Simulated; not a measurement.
# Phonon sideband

A model of a colour centre with displaced harmonic modes; the modes are chosen for illustration and stand for no material. The left panel shows one vibration and how strongly an electronic transition excites it, the right one the spectrum that follows at 77 K. The transition without any vibration lies at 5.353 eV (dashed).

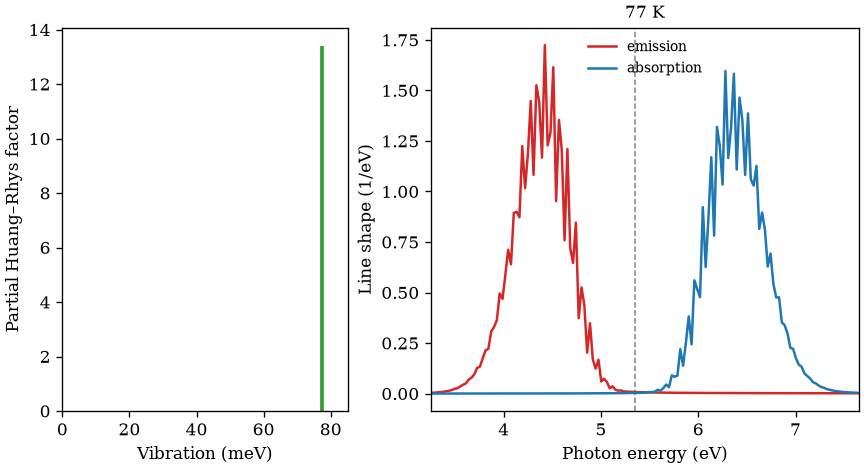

The Huang–Rhys factor is 13.40, the mean number of quanta that the transition leaves behind at low temperature, and the relaxation energy 1.04 eV. At absolute zero the zero-phonon line has a share exp(−13.40) = 1.5 × 10⁻⁶ of the line shape, before the factor of the photon energy that emission and absorption add, so the spectrum is all sideband. Emission peaks at 4.423 eV and absorption at 6.279 eV, on either side of the zero-phonon line.

Values given without a source come from calculations.

Cost of the run (sum-sidebands (post-processing)): 0.28 s of wall time on 1 thread of Arm Neoverse N1, shared host.
